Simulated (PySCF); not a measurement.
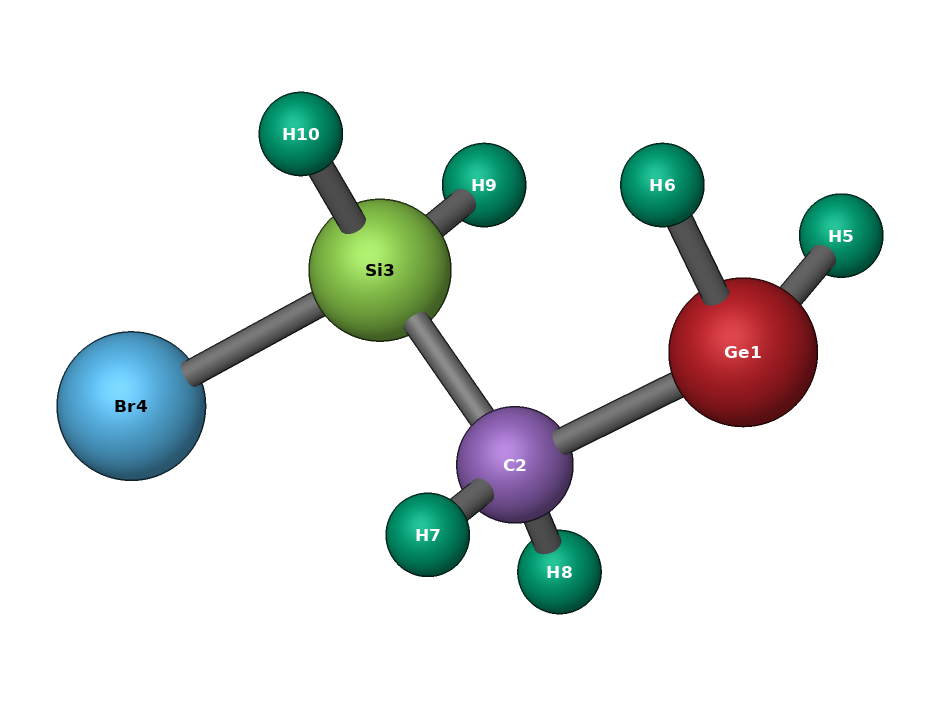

The questions are on Mulliken spin populations. Charge 0, doublet. The computed structure is the end point of a GFN2-xTB optimisation. No frequency run is at hand to confirm it as a minimum. Method: UKS B3LYP, def2-TZVP-core on Br Ge, pcH-1 on C H Si, non-relativistic (PySCF 2.14.0).

**Which atom carries the largest spin population?**

Ge1 (0.79 e).

**Which atom has the lowest spin population?**

H7, H8, H9, H10 (0.00 e).

Give the Mulliken spin populations atom by atom.

```csv
atom,value (e)
Ge1,0.79
C2,0.07
Si3,0.03
Br4,0.03
H5,0.05
H6,0.05
H7,0.00
H8,0.00
H9,0.00
H10,0.00
```

Mulliken values depend strongly on the basis set. The geometry is semi-empirical. Around Br, Ge, Si such bond lengths and angles can be off by a tenth of an ångström or more and by several degrees, and values that hang on the shape move with them.

Timing: the PySCF run behind this (10 atoms in its input) took 3.8 min of wall time on one thread of Arm Neoverse V1, with a peak memory of 1.5 GiB. The host was shared with other jobs, which can slow a run.
